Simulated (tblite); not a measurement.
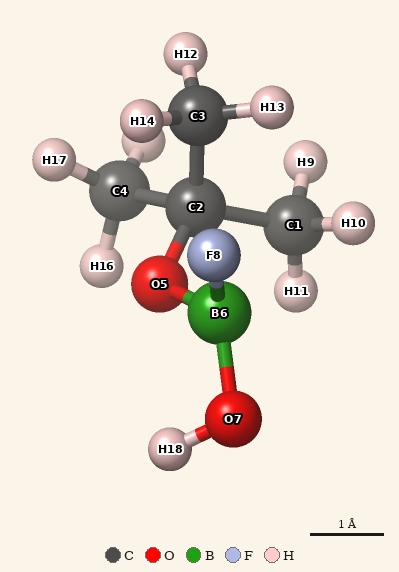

C4H10BFO2, before the relaxation. Style: ball-and-stick. Shown from a free direction.

Theory: tblite 0.8.0, GFN2-xTB geometry optimisation, gas phase.

```xyz
18

C    -0.5268   -0.9105   -1.1217
C    -0.3193   -0.1070    0.1304
C    -0.8904    1.2635   -0.0351
C    -1.0711   -0.7493    1.2944
O     0.9924   -0.0503    0.5584
B     1.9151    0.5465   -0.3824
O     3.2101   -0.1540   -0.5539
F     1.9588    1.9932   -0.4785
H    -1.6391   -0.9966   -1.2203
H    -0.1667   -0.3869   -2.0221
H    -0.1529   -1.9457   -1.0474
H    -1.9826    1.1836    0.1981
H    -0.7950    1.5463   -1.0966
H    -0.3478    1.9511    0.6358
H    -2.0981   -1.0388    1.0465
H    -0.4244   -1.6142    1.6140
H    -1.0859    0.0187    2.1097
H     3.4149   -0.5434    0.3589
```

Predict the outcome.

Answer. The energy falls by 1.973 eV in 113 geometry steps. The atom that moves furthest after the best rigid fit is F8 (1.47 Å). Largest moves by element: F 1.47 Å, O 0.72 Å, H 0.62 Å, B 0.16 Å, C 0.16 Å. Among the contacts that change: B6–O7 1.482 → 1.345 Å, O5–B6 1.447 → 1.337 Å, B6–F8 1.451 → 1.343 Å, O7–H18 1.013 → 0.956 Å. Bond angles that change, for instance: C2–O5–B6 114.9° → 127.9°, B6–O7–H18 104.7° → 114.5°, C2–C1–H9 104.6° → 109.9°. Among other motions, groups turn about C2–C3 by about 25°. The run took 1.5 s on 1 thread of Intel(R) Xeon(R) Processor @ 2.70GHz (shared host).

Step by step:

```json
{"step": "0", "E − E(0), eV": "0.0000"}
{"step": "1", "E − E(0), eV": "-0.8068"}
{"step": "2", "E − E(0), eV": "-1.1895"}
{"step": "3", "E − E(0), eV": "-1.2860"}
{"step": "4", "E − E(0), eV": "-1.4606"}
{"step": "5", "E − E(0), eV": "-1.5254"}
{"step": "6", "E − E(0), eV": "-1.6400"}
{"step": "7", "E − E(0), eV": "-1.7078"}
{"step": "8", "E − E(0), eV": "-1.7662"}
{"step": "9", "E − E(0), eV": "-1.7984"}
{"step": "10", "E − E(0), eV": "-1.8080"}
{"step": "15", "E − E(0), eV": "-1.8422"}
{"step": "21", "E − E(0), eV": "-1.8609"}
{"step": "26", "E − E(0), eV": "-1.8872"}
{"step": "32", "E − E(0), eV": "-1.9105"}
{"step": "37", "E − E(0), eV": "-1.9165"}
{"step": "43", "E − E(0), eV": "-1.9228"}
{"step": "48", "E − E(0), eV": "-1.9255"}
{"step": "53", "E − E(0), eV": "-1.9305"}
{"step": "59", "E − E(0), eV": "-1.9416"}
{"step": "64", "E − E(0), eV": "-1.9497"}
{"step": "70", "E − E(0), eV": "-1.9569"}
{"step": "75", "E − E(0), eV": "-1.9621"}
{"step": "80", "E − E(0), eV": "-1.9662"}
{"step": "86", "E − E(0), eV": "-1.9699"}
{"step": "91", "E − E(0), eV": "-1.9707"}
{"step": "97", "E − E(0), eV": "-1.9715"}
{"step": "102", "E − E(0), eV": "-1.9724"}
{"step": "108", "E − E(0), eV": "-1.9727"}
{"step": "113", "E − E(0), eV": "-1.9729"}
```

Final geometry:

```xyz
18

C    -0.6756   -0.8632   -1.1656
C    -0.3678   -0.1064    0.1274
C    -0.8844    1.3309    0.0454
C    -0.9866   -0.8273    1.3279
O     1.0491   -0.1042    0.3680
B     2.0114    0.4146   -0.4021
O     3.3047    0.3422   -0.0403
F     1.7620    1.0312   -1.5685
H    -1.7502   -0.9139   -1.3174
H    -0.2220   -0.3582   -2.0139
H    -0.2783   -1.8740   -1.1090
H    -1.9646    1.3300   -0.0709
H    -0.4378    1.8432   -0.8022
H    -0.6265    1.8707    0.9536
H    -2.0660   -0.8728    1.2202
H    -0.5931   -1.8376    1.3975
H    -0.7429   -0.2986    2.2454
H     3.4597   -0.1004    0.7927
```

The end point in the same view:

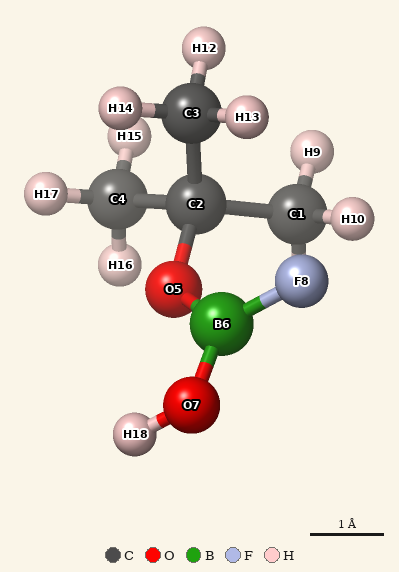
